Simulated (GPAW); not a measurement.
# Electron bands of As with and without spin–orbit coupling

A single layer of As with a hexagonal cell, 1.4 Å from its lowest to its highest nuclei, a = 3.517 Å in the plane. Bands by LDA in GPAW; spin–orbit coupling was added to the finished states, not iterated to self-consistency. Each panel has its zero at its own valence-band top.

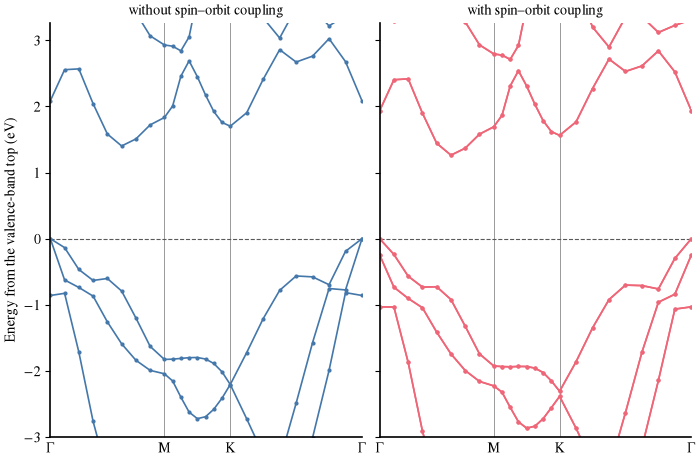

With spin–orbit coupling the gap on this path goes from 1.40 to 1.26 eV. The valence-band top, at Γ, is twofold degenerate without the coupling and splits by 0.25 eV with it.

Values given without a source come from calculations.

Measured cost of this study's runs, whether or not they are used above (GPAW, LDA, As, 2 atoms, cutoff 450 eV), all on 4 MPI ranks of Arm Neoverse V1, shared host:

| run | k-mesh | wall time |
| --- | --- | --- |
| SCF | 12×12×1 | 5.8 s |
| bands | – | 7.2 s |

Each time is that of one step. Some steps read the files of earlier runs, which need not all be listed here.
